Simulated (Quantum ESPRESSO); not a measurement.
# MoSeS: electron bands

A single layer of MoSeS with a hexagonal cell, 3.2 Å from its lowest to its highest nuclei; a = 3.252 Å in the plane. The plot shows bands calculated in Quantum ESPRESSO with the PBE functional (a plane-wave cutoff of 1415 eV). Dots are the computed points. Zero is the top of the valence band.

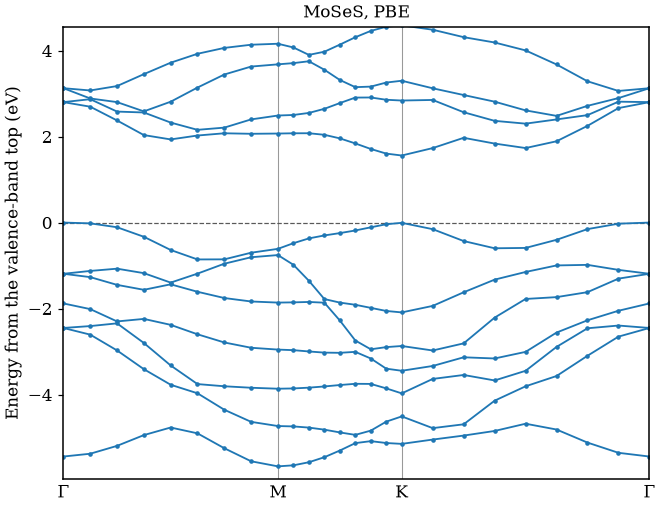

On the lines shown, the highest filled state is at Γ, the lowest empty one at K. The gap is 1.56 eV, only 6 meV less than the smallest vertical one. Another maximum, at K, lies only 6 meV lower. The top valence bands (7 of them) reach down to −5.7 eV. Gaps from PBE tend to fall short of measured ones, often by a third or more. The run leaves out spin–orbit coupling, which splits some of these bands by up to a few tenths of an eV.

Wall times in the study that this comes from, which may hold more runs than are used here (Quantum ESPRESSO's pw.x, PBE, MoSeS, 3 atoms, cutoff 104 Ry), all on 8 MPI ranks of Arm Neoverse V1, shared host:

| run | k-mesh | wall time |
| --- | --- | --- |
| SCF | 12×12×1 | 31 s |
| bands at fixed density | – | 10 s |

Each time is that of one step. Some steps read the files of earlier runs, which need not all be listed here.

[This study's Quantum ESPRESSO runs used version 7.5.]
